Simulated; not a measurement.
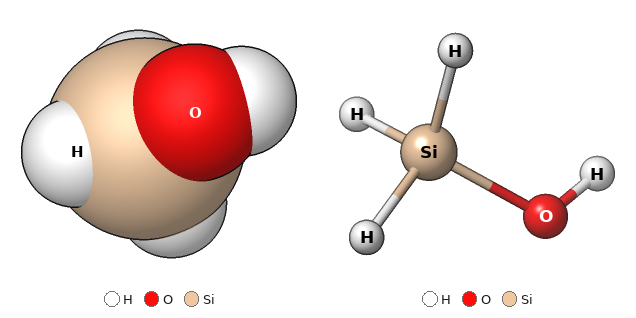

Two views of one molecule.

Computed geometry: PBE0-D4/def2-TZVP optimisation.

Give the formula.

Answer. H4OSi, 6 atoms: 4 hydrogen, 1 oxygen and 1 silicon.

Count the bonded pairs by element.

Answer. 3 Si–H, 1 O–H, 1 O–Si. Sticks follow a distance rule.

More results for the same structure follow; atom numbers are the same in all pictures, views and colours differ.

## Symmetry

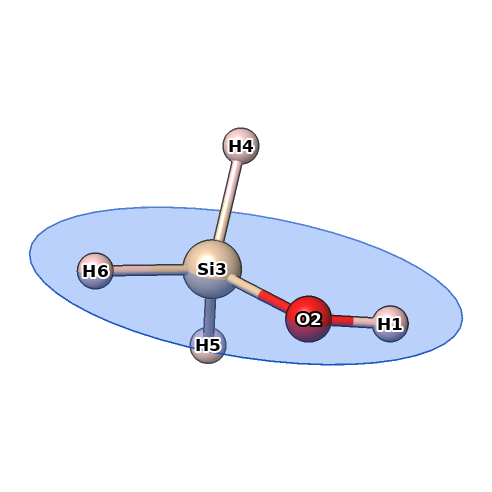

A disc through the centre of mass is drawn in. Depth is shown by fading: the farther an atom, the more it takes the colour of the background.

Is the plane of the disc a mirror plane of the structure?

Answer. Yes. The reflection leaves H1, O2, Si3, H6 in place and moves H4 ↔ H5. The point group is Cs.

## Electronic properties

Properties computed with RKS PBE0-D4/def2-TZVP.

Predict the main results.

- dipole moment: 1.36 D
- harmonic zero-point energy: 100.9 kJ/mol

## Vibrations

Harmonic vibrations computed with RKS PBE0-D4/def2-TZVP at a stationary point of the same level.

List the wavenumbers.

Answer. 12 modes: 197, 680, 719, 848, 908, 947, 967, 993, 2207, 2211, 2259, 3931 cm⁻¹.

## Charges

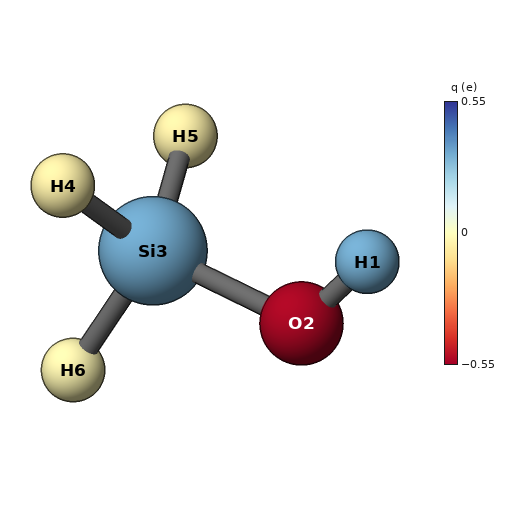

Atoms are coloured by their Mulliken charges. Method: RKS PBE0-D4/def2-TZVP.

Which atom carries the highest charge (most positive or least negative)?

Answer. Si3 (0.33 e).

And the lowest?

Answer. O2 (−0.53 e).

List the Mulliken charges.

| atom | value (e) |
| --- | --- |
| H1 | 0.32 |
| O2 | −0.53 |
| Si3 | 0.33 |
| H4 | −0.05 |
| H5 | −0.05 |
| H6 | −0.03 |

Mulliken values depend strongly on the basis set and can even reverse the polarity of a bond.

Wall times with 6 atoms in the input: PBE0-D4/def2-TZVP relaxation, 8.1 s; PBE0-D4/def2-TZVP vibrational analysis, 28 s. They ran on 4 threads of AMD EPYC. Launch command: `dft run in.yaml --threads 4 --pin off --events-out ev --progress --plain --max-ram 9574MiB`. The times give a sense of scale, and aren't a controlled comparison. The hosts were shared, so the times are rough. The program was a development build.
